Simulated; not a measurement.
ClGeH$_{3}$O···H (doublet)

The calculation's input:

```
crystal:
  periodic: [false, false, false]
  atoms:
    - { symbol: Ge, position_ang: [0.0, 0.0, 0.0] }
    - { symbol: Cl, position_ang: [0.0, 0.0, 2.47] }
    - { symbol: H, position_ang: [1.4616, 0.0, -0.5162] }
    - { symbol: O, position_ang: [-0.8337, 1.4443, -0.5894] }
    - { symbol: H, position_ang: [-1.7915, 1.2136, -0.8118] }
    - { symbol: H, position_ang: [-0.73, -1.2648, -0.5162] }
    - { symbol: H, position_ang: [0.0, 0.0, 4.14] }
magnetization:
  spin_polarized: true
  initial_magnetization: 1
basis:
  gaussian: { orbitals: def2-SVP }
hamiltonian:
  xc: pbe
  dispersion: d4
relax:
  f_tol: 0.15
  max_steps: 25
  restrain:
    - { distance: [1, 6], at: 2.57, k: 30.0 }
    - { distance: [0, 1], at: 2.22, k: 30.0 }
output:
  orbitals: {}
```

Command:

```sh
dft run input.yaml --threads 2 --pin off --max-ram 3072MiB --backend cpu --events-out ev --progress --plain --runs-dir out
```

The fields are those of the run's last geometry, not of the input's.

Computed with UKS PBE-D4/def2-SVP.

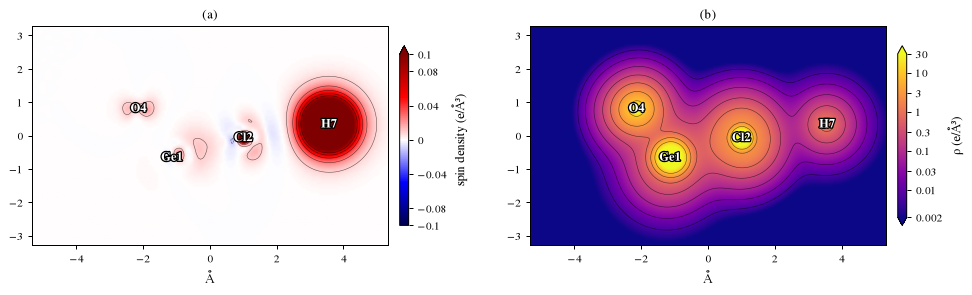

Figure 1. (a) spin density (α minus β); (b) electron density on the plane of atoms Cl2, Ge1 and O4.

**Describe what can be read from this map.**

Atoms in the plane: Ge, Cl, O and H.
Cl2···H7 (2.57 Å): the density falls to about 0.1 e/Å³ on the way.
Ge–O (1.79 Å): the density is about 0.93 e/Å³ at the midpoint.
Ge–Cl (2.21 Å): the density is about 0.65 e/Å³ at the midpoint.
The unpaired spin (1 electron) lies mostly on H7 (about 0.9), in electrons by Hirshfeld's partition.

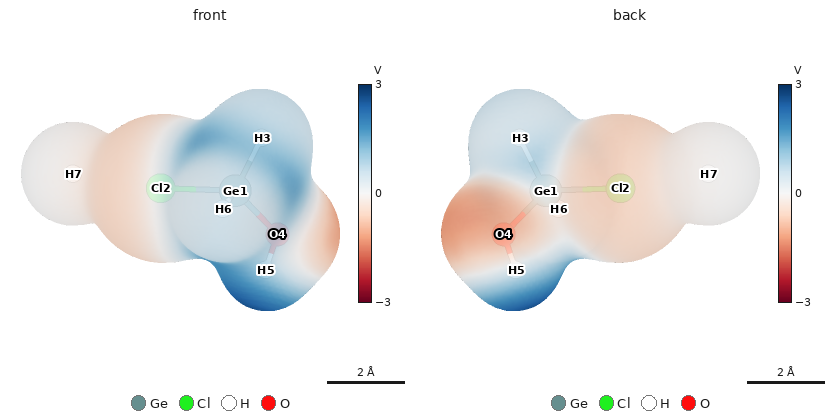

Figure 2. The electrostatic potential painted on the density surface at 0.002 e/bohr³, seen from the front and from behind; the colour scale runs from red (negative) to blue (positive).

**Describe the electrostatic potential map.**

The most negative region (about −1.3 V) lies over O4, the most positive (about +2.5 V) over H5. O4 is a likely acceptor of a hydrogen bond.

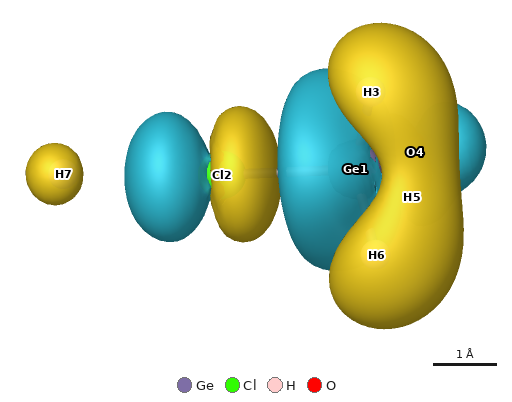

Figure 3. The LUMO (α) at ±0.08 Å⁻³ᐟ² (yellow and cyan are the two phases), seen from one side.

**Where does this orbital lie, and at what energy?**

By Hirshfeld shares it lies mainly on Ge1 (about 40 %), Cl2 (about 25 %), O4 (about 10 %), H6 (about 10 %) and H3 (about 10 %). Its energy is −0.90 eV.

Cost: the PBE-D4/def2-SVP relaxation behind this (7 atoms in its input) took 17 s on 2 threads of Arm Neoverse V1, with a peak memory of 0.14 GiB. The host was shared, so the time is rough. The program was a development build.
